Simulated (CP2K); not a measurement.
# C3H4ClN (3-chloropropionitrile) at MNDOD

What is the vertical singlet–triplet gap of C3H4ClN (3-chloropropionitrile) at MNDOD? 

Program for the calculation: CP2K 2026.2.

3 further runs of the same task are left out: 1 that didn't finish, 2 set aside as unsound or not needed.

### 1 The molecule

C3H4ClN: 9 atoms, total charge 0, spin state singlet. As SMILES, `N#CCCCl`. The shape is that of a GFN2-xTB optimisation. This is one conformer, not always the lowest.

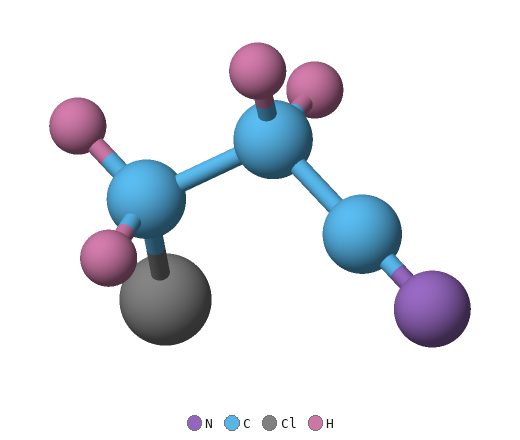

The structure, seen from a chosen angle (nitrogen purple, carbon blue, chlorine grey, hydrogen pink).

### 2 Energy and gradient at MNDOD

Input file run.inp:

```
&FORCE_EVAL
  METHOD Quickstep
  &DFT
    CHARGE 0
    MULTIPLICITY 1
    &QS
      METHOD MNDOD
      EPS_DEFAULT 1.0E-10
      &SE
        &COULOMB
          CUTOFF [angstrom] 50
          RC_RANGE [angstrom] 0
        &END COULOMB
        &EXCHANGE
          CUTOFF [angstrom] 50
          RC_RANGE [angstrom] 0
        &END EXCHANGE
      &END SE
    &END QS
    &POISSON
      PERIODIC NONE
      POISSON_SOLVER ANALYTIC
    &END POISSON
    ! SCF settings
    &SCF
      SCF_GUESS ATOMIC
      EPS_SCF 1.0E-06
      MAX_SCF 30
      &OT ON
        MINIMIZER DIIS
        PRECONDITIONER FULL_ALL
      &END OT
      &OUTER_SCF
        EPS_SCF 1.0E-06
        MAX_SCF 8
      &END OUTER_SCF
    &END SCF
    ! extra output
    &PRINT
      &MOMENTS
        PERIODIC F
        REFERENCE COM
        MAX_MOMENT 1
      &END MOMENTS
      &MO_CUBES
        NLUMO 5
        NHOMO -1
        WRITE_CUBE F
      &END MO_CUBES
      &HIRSHFELD OFF
      &END HIRSHFELD
    &END PRINT
  &END DFT
  ! structure
  &SUBSYS
    ! vacuum box
    &CELL
      ABC [angstrom] 12.9 12.5 13.8
      PERIODIC NONE
    &END CELL
    &COORD
      UNIT bohr
      N      1.2829729    -2.2164598    -4.1514259
      C      1.2790611    -1.2189489    -2.2381538
      C      1.2690834     0.0234137     0.1918450
      C     -1.4140821     0.3791358     1.1865023
      Cl    -3.1293676     2.5357101    -0.7767341
      H      2.3442053    -1.1391836     1.5224767
      H      2.2083151     1.8536135    -0.0015685
      H     -2.4547920    -1.3985863     1.1848205
      H     -1.3854338     1.1813056     3.0822378
    &END COORD
    &TOPOLOGY
      &CENTER_COORDINATES
      &END CENTER_COORDINATES
    &END TOPOLOGY
  &END SUBSYS
  ! extra output
  &PRINT
    &FORCES ON
    &END FORCES
  &END PRINT
&END FORCE_EVAL

&GLOBAL
  PROJECT_NAME run
  RUN_TYPE ENERGY_FORCE
  PRINT_LEVEL MEDIUM
&END GLOBAL
```

On the command line:

```
$ OMP_NUM_THREADS=1 cp2k.psmp -i run.inp > run.out 2>&1
```

Log (excerpt; [...] marks lines left out):

```text
CP2K| version string:                                       CP2K version 2026.2
[...]
 GLOBAL| Method name                                                        CP2K
[...]
 GLOBAL| Run type                                                   ENERGY_FORCE
[...]
                             - Atoms:                                          9
[...]
                             - Spherical basis functions:                     29
[...]
 Number of electrons:                                                         28
[...]
     1 OT DIIS     0.15E+00    0.0     0.34343106       -27.8984962262 -2.79E+01
[...]
     6 OT DIIS     0.15E+00    0.0     0.00000087       -33.5119665850 -6.49E-10
  *** SCF run converged in     6 steps ***
  Core-core repulsion energy [eV]:                           1890.47619384508425
  Core Hamiltonian energy [eV]:                             -1445.02996609912702
  Two-electron integral energy [eV]:                        -2714.70642855829328
  Electronic energy [eV]:                                   -2802.38318037827366
  Total energy [eV]:                                         -911.90698653318918
  Atomic reference energy [eV]:                               912.41779996241689
  Heat of formation [kcal/mol]:                                11.77963845118061
[...]
 SE_DIPOLE| Moment [Debye]         -0.95740696      -0.00202287      -3.22715542
 SE_DIPOLE| Derivative [a.u.]       0.00000000       0.00000000       0.00000000
 *** WARNING in qs_scf_post_se.F:140 :: Printing of MO cube files not ***
 *** implemented for Semi-Empirical method.                           ***
 ENERGY| Total FORCE_EVAL ( QS ) energy [hartree]            -33.511966585092075
 FORCES| Atomic forces [hartree/bohr]
 FORCES|   Atom     x               y               z               |f|
 FORCES|      1  1.47770150E-03 -2.73493758E-02 -5.30120181E-02   5.96694731E-02
 FORCES|      2  2.81005355E-03  1.69293943E-02  3.48578820E-02   3.88532203E-02
 FORCES|      3 -5.99220219E-03 -1.98250447E-03 -7.23455381E-03   9.60081142E-03
 FORCES|      4 -4.66200605E-03  1.16215183E-02 -1.05160602E-02   1.63518045E-02
 FORCES|      5 -2.73160569E-03  1.11662484E-03  1.18413590E-03   3.17973246E-03
 FORCES|      6  9.57713754E-03 -7.03232040E-03  1.27131696E-02   1.74011429E-02
 FORCES|      7  1.15738626E-02  1.52223822E-02  1.74148637E-03   1.92017704E-02
 FORCES|      8 -1.10539897E-02 -1.51721926E-02  2.54699333E-03   1.89439513E-02
 FORCES|      9 -9.98951548E-04  6.64647365E-03  1.77189649E-02   1.89508637E-02
 FORCES| Sum     1.20736754E-15 -8.32667268E-17  7.35522754E-16
 FORCES| Total atomic force                                       1.41621448E-15
[...]
```

Run time: 0.78 s. Hardware: 1 thread of Arm Neoverse N1, shared host; peak memory 0.14 GiB.

### 3 The triplet, same level

Input file molecule.inp:

```
&GLOBAL
    PROJECT molecule
    RUN_TYPE ENERGY_FORCE
    PRINT_LEVEL MEDIUM
&END GLOBAL
&FORCE_EVAL
    METHOD QUICKSTEP
    &DFT
        CHARGE 0
        MULTIPLICITY 3
        SPIN_POLARIZED T
        &QS
            METHOD MNDOD
            EPS_DEFAULT 1.0E-10
            &SE
                &COULOMB
                    CUTOFF [angstrom] 50
                    RC_RANGE [angstrom] 0
                &END COULOMB
                &EXCHANGE
                    CUTOFF [angstrom] 50
                    RC_RANGE [angstrom] 0
                &END EXCHANGE
            &END SE
        &END QS
        &POISSON
            PERIODIC NONE
            POISSON_SOLVER ANALYTIC
        &END POISSON
        &SCF
            SCF_GUESS ATOMIC
            EPS_SCF 1.0E-06
            MAX_SCF 80
            &DIAGONALIZATION
                ALGORITHM STANDARD
            &END DIAGONALIZATION
            &MIXING
                METHOD DIRECT_P_MIXING
                ALPHA 0.4
            &END MIXING
        &END SCF
        &PRINT
            &MOMENTS
                PERIODIC F
                REFERENCE COM
                MAX_MOMENT 1
            &END MOMENTS
            &MO ON
                ENERGIES T
                OCCUPATION_NUMBERS T
                NDIGITS 6
                &EACH
                    QS_SCF 0
                &END EACH
                ADD_LAST NUMERIC
            &END MO
            &HIRSHFELD OFF
            &END HIRSHFELD
        &END PRINT
    &END DFT
    &SUBSYS
        &CELL
            ABC [angstrom] 12.9 12.5 13.8
            PERIODIC NONE
        &END CELL
        &COORD
            UNIT bohr
            N      1.2829729    -2.2164598    -4.1514259
            C      1.2790611    -1.2189489    -2.2381538
            C      1.2690834     0.0234137     0.1918450
            C     -1.4140821     0.3791358     1.1865023
            Cl    -3.1293676     2.5357101    -0.7767341
            H      2.3442053    -1.1391836     1.5224767
            H      2.2083151     1.8536135    -0.0015685
            H     -2.4547920    -1.3985863     1.1848205
            H     -1.3854338     1.1813056     3.0822378
        &END COORD
        &TOPOLOGY
            &CENTER_COORDINATES
            &END CENTER_COORDINATES
        &END TOPOLOGY
    &END SUBSYS
    &PRINT
        &FORCES ON
        &END FORCES
    &END PRINT
&END FORCE_EVAL
```

On the command line:

```
$ OMP_NUM_THREADS=1 cp2k.psmp -i molecule.inp > molecule.out 2>&1
```

Log (excerpt; [...] marks lines left out):

```text
CP2K| version string:                                       CP2K version 2026.2
[...]
 GLOBAL| Method name                                                        CP2K
[...]
 GLOBAL| Run type                                                   ENERGY_FORCE
[...]
                             - Atoms:                                          9
[...]
                             - Spherical basis functions:                     29
[...]
 Number of electrons:                                                         15
[...]
     1 P_Mix/Diag. 0.40E+00    0.0     0.44423905       -26.3322073635 -2.63E+01
[...]
    46 DIIS/Diag.  0.16E-06    0.0     0.00000080       -33.3532608467 -3.06E-12
  *** SCF run converged in    46 steps ***
  Core-core repulsion energy [eV]:                           1890.47619384508425
  Core Hamiltonian energy [eV]:                             -1432.03752233905675
  Two-electron integral energy [eV]:                        -2732.05411054822844
  Electronic energy [eV]:                                   -2798.06457761317097
  Total energy [eV]:                                         -907.58838376808671
  Atomic reference energy [eV]:                               912.41779996241689
  Heat of formation [kcal/mol]:                               111.36899197324303
[...]
 ENERGY| Total FORCE_EVAL ( QS ) energy [hartree]            -33.353260846725519
 FORCES| Atomic forces [hartree/bohr]
 FORCES|   Atom     x               y               z               |f|
 FORCES|      1  9.34256744E-04 -2.79679840E-02 -5.43275345E-02   6.11110626E-02
 FORCES|      2  3.20130389E-03  1.72224273E-02  3.49193148E-02   3.90668516E-02
 FORCES|      3 -1.30874036E-02 -3.12469898E-03  1.89664178E-03   1.35882717E-02
 FORCES|      4  5.24567942E-02 -4.58816148E-02  3.44215226E-02   7.77282384E-02
 FORCES|      5 -5.27108651E-02  5.98425281E-02 -5.07470070E-02   9.45241884E-02
 FORCES|      6  1.14224126E-02 -7.20453365E-03  1.17331432E-02   1.78897587E-02
 FORCES|      7  1.16692213E-02  1.50247317E-02  1.50724922E-03   1.90836340E-02
 FORCES|      8 -1.14736930E-02 -1.37678574E-02  3.57973126E-03   1.82760501E-02
 FORCES|      9 -2.41202694E-03  5.85700181E-03  1.70169388E-02   1.81576031E-02
 FORCES| Sum    -1.38777878E-16 -3.19189120E-16  2.77555756E-17
 FORCES| Total atomic force                                       3.49158081E-16
[...]
```

Run time: 0.52 s. Hardware: 1 thread of Arm Neoverse N1, shared host; peak memory 0.14 GiB.

### 4 Summary of results

Level: MNDOD.

| quantity | value |
| --- | --- |
| singlet: total energy | -33.51197 Eh |
| singlet: dipole moment | 3.37 D |
| singlet: heat of formation at this unrelaxed shape | 11.8 kcal/mol |
| singlet: largest force on an atom | 3.068 eV/Å |
| triplet: total energy | -33.35326 Eh |
| triplet: dipole moment | 2.88 D |
| triplet: HOMO energy (highest over α and β) | -7.05 eV |
| triplet: heat of formation at this unrelaxed shape | 111.4 kcal/mol |
| triplet: largest force on an atom | 4.861 eV/Å |
| vertical energy of the triplet above the singlet | 4.319 eV |

At this shape the triplet lies 4.32 eV (417 kJ/mol) above the singlet. The largest force (singlet) is 3.07 eV/Å: the shape isn't a stationary point for this species at this level.
